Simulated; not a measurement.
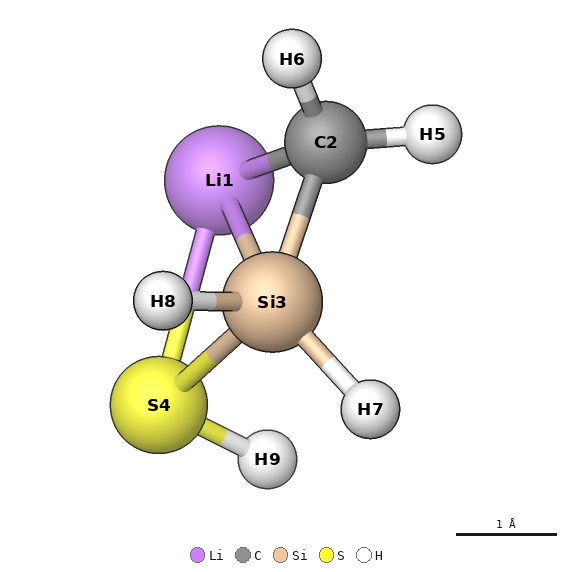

Orthographic view with a scale bar. The computed structure is the end point of a PBE0-D4/def2-TZVP optimisation. No frequency run is at hand to confirm it as a minimum.

Write Cartesian coordinates in Å in the frame of the picture: x to the right, y up, z towards the viewer, origin at the mean of the atomic positions.

```xyz
9
CH5LiSSi
Li  -0.59   0.85  -1.59
C    0.48   1.24   0.10
Si  -0.06  -0.36   0.70
S   -1.19  -1.39  -0.99
H    1.55   1.32  -0.11
H    0.14   2.07   0.71
H    0.93  -1.44   1.03
H   -1.15  -0.35   1.71
H   -0.10  -1.94  -1.56
```

Cost: the PBE0-D4/def2-TZVP run behind this (9 atoms in its input) took 26 s (wall time) on 2 threads of Intel Xeon 6975P-C. The host was shared, and the program was a development build.
